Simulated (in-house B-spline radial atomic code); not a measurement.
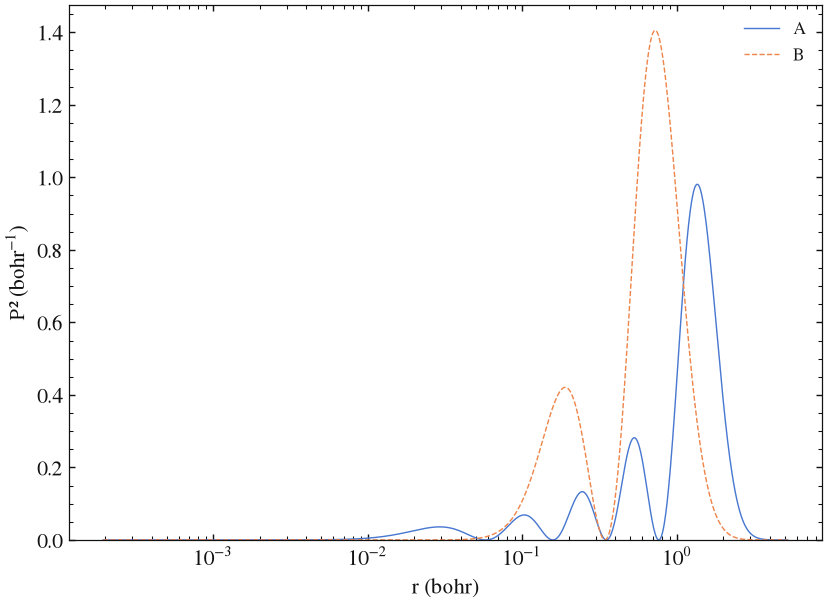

System: the Lr⁵⁺ ion, configuration [Rn] 5f12 (high spin). Computed with an in-house B-spline radial code: non-relativistic wB97X, spin-polarised, spherical density, exact exchange averaged over the configuration, point nucleus, basis-set limit.

The plot shows the radial probability densities P² of 5f up and 6p up.

Which curve belongs to which orbital?

Answer. A is 6p up; B is 5f up. 5f up: outer maximum at 0.726 bohr, ⟨r⟩ = 0.871 bohr, 1 node, eigenvalue −91.8 eV; 6p up: outer maximum at 1.36 bohr, ⟨r⟩ = 1.49 bohr, 4 nodes, eigenvalue −86.0 eV.

The run behind this needed 5.3 s on one thread (processor not recorded).
